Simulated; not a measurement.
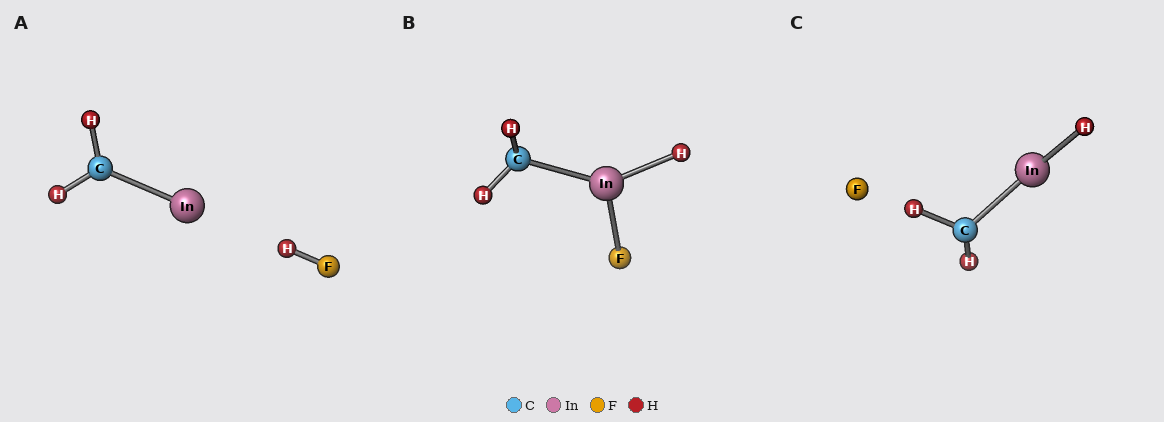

3 stationary structures of one formula. Charge −1, singlet. Geometries: PBE-D4/def2-SVPD. Electronic energies: PBE-D4/def2-SVPD, without zero-point energy. No frequency run is at hand to confirm each as a minimum.

> Which structure is the most stable?

B is lowest (C1); A lies 37.1 kJ/mol above it, C lies 190.6 kJ/mol above it (C1).

Time and hardware: 3 timed runs behind this (inputs of 6 atoms) took 15 to 50 s of wall time each, on 2 threads of Arm Neoverse V2. The hosts were shared with other jobs. The program was a development build.
